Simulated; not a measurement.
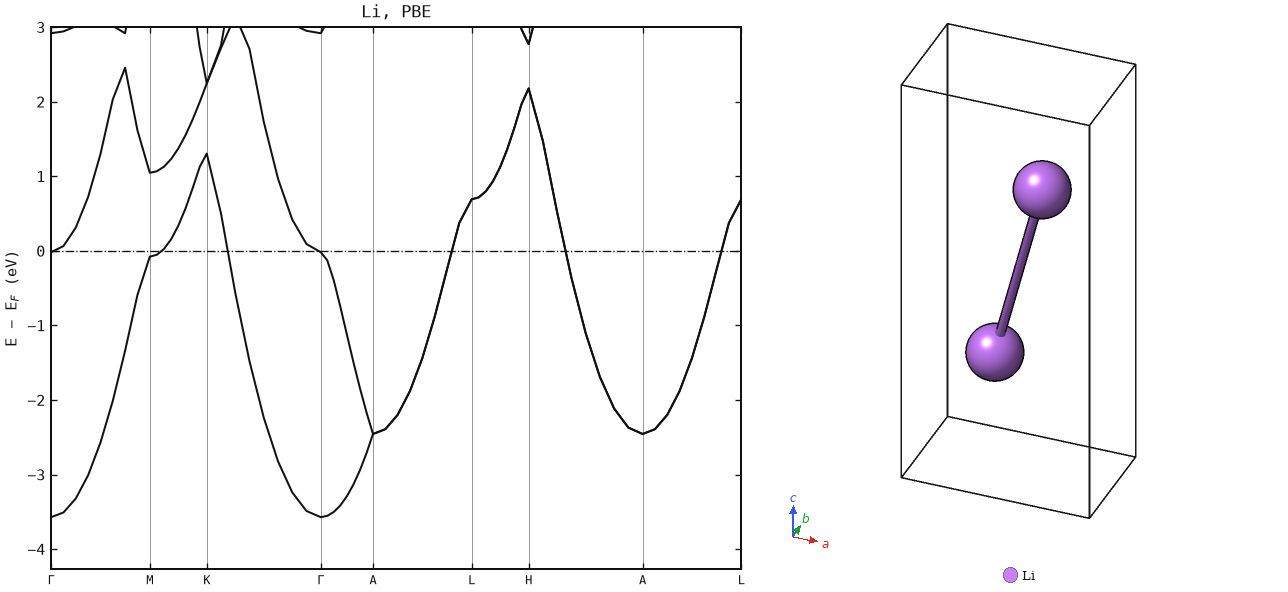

Band structure, beside the structure. Energies are counted from the Fermi level. The path runs straight from each named point to the next.

The input:

```
crystal:
  lattice:
    - [3.053720408, 0.0, 0.0]
    - [-1.526860204, 2.6445994493, 0.0]
    - [0.0, 0.0, 4.9939652284]
  atoms:
    - { symbol: Li, position: [0.3333333333, 0.6666666667, 0.25] }
    - { symbol: Li, position: [0.6666666667, 0.3333333333, 0.75] }
kpoints:
  mp_grid: { grid: [16, 16, 9] }
  band_path:
    path:
      - [0.0, 0.0, 0.0]
      - [0.5, 0.0, 0.0]
      - [0.3333333333, 0.3333333333, 0.0]
      - [0.0, 0.0, 0.0]
      - [0.0, 0.0, 0.5]
      - [0.5, 0.0, 0.5]
      - [0.3333333333, 0.3333333333, 0.5]
      - [0.0, 0.0, 0.5]
      - [0.5, 0.0, 0.5]
    npoints: 8
scf:
  occupations: { method: fermi_dirac, width: 0.05 }
hamiltonian:
  xc: pbe
  pseudopotentials: { kind: all_electron, datasets: crystal }
output:
  forces: true
  stress: true
  eigenvalues: true
  efg: { contact_densities: true }
```

Run as:
```bash
dft run input.yaml --threads 1 --pin off --max-ram 2048MiB --backend cpu --events-out ev --progress --plain --runs-dir out
```

Q: Is there a gap at the Fermi level?

A: A metal: 2 bands cross the Fermi level along this path.

Q: Which levels at M lie nearest to the Fermi level?

A: At M the nearest levels lie 0.08 eV below and 1.05 eV above the Fermi level.

Run time: the run behind this (2 atoms in its input) took 2.8 s on one thread of Arm Neoverse V2, with a peak memory of 0.25 GiB. The host was shared, so the time is rough. The program was a development build.
